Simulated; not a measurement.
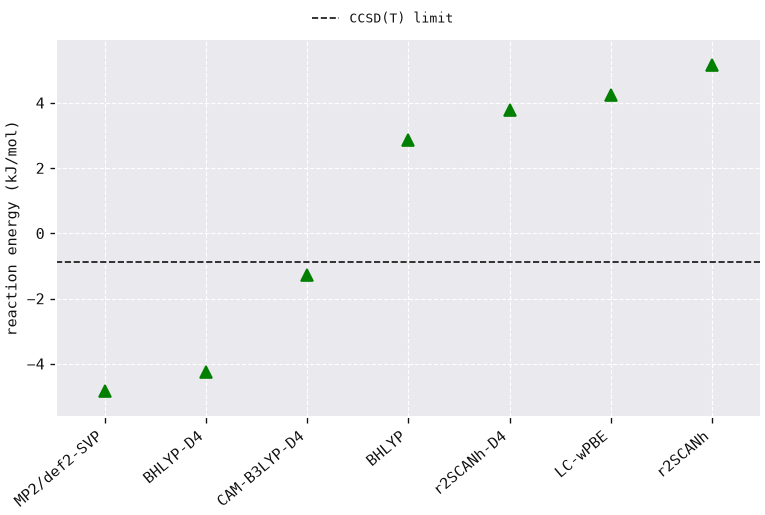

Electronic reaction energy of CH₆SSi (CS[SiH3]) + AlSiNH₅Cl ([SiH3][NH][AlH][Cl]) → AlSi₂NH₇Cl ([SiH3][N]([SiH3])[AlH][Cl]) + CH₄S (CS) (SMILES in brackets) at several levels (functionals in def2-TZVPP unless a basis is named), isolated molecules at PBE0-D4 triple-zeta geometries, minima by their frequencies, no zero-point or thermal terms. The line is frozen-core CCSD(T) at the basis limit (MP2 extrapolated from triple and quadruple zeta, plus CCSD(T) less MP2 in a smaller set). No dispersion term is added to BHLYP, LC-wPBE and r2SCANh. The distance of MP2/def2-SVP to the limit includes basis error.

Question: What do zero-point energy and temperature add?

Answer: Zero-point change −4.9 kJ/mol; at 298.15 K and 1 bar the CCSD(T) limit plus thermal terms gives an enthalpy of reaction of −5.3 and a free energy of −2.8 kJ/mol (harmonic PBE0-D4 modes, ideal gas).

Question: What range do the values span, the line included?

Answer: From −4.8 kJ/mol (MP2/def2-SVP) to 5.1 kJ/mol (r2SCANh).

Note: one conformer of each flexible molecule.
